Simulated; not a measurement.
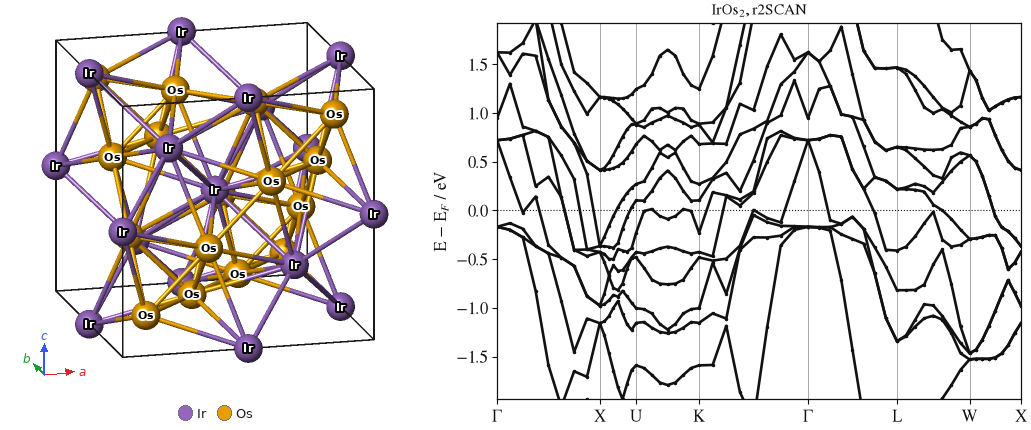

Band structure of IrOs₂, space group Fd-3m, 6 atoms in the cell, a structure borrowed from another compound, beside the structure. Method: DFT with r2SCAN, PAW plane waves, no spin polarisation, 8×8×8 k mesh. Energies are counted from the Fermi level. The path runs straight from each named point to the next.

A metal: 5 bands cross the Fermi level along this path. At L the nearest levels lie 0.41 eV below and 0.22 eV above the Fermi level.

The structure was built from a prototype or by substitution, so it need not be a known phase. The cell is at 24 GPa in this functional. Spin-orbit coupling is left out, which matters for Ir and Os.

Cost: the run behind this (6 atoms in its input) took 60 s (wall time) on one thread (processor not recorded). The program was a development build.
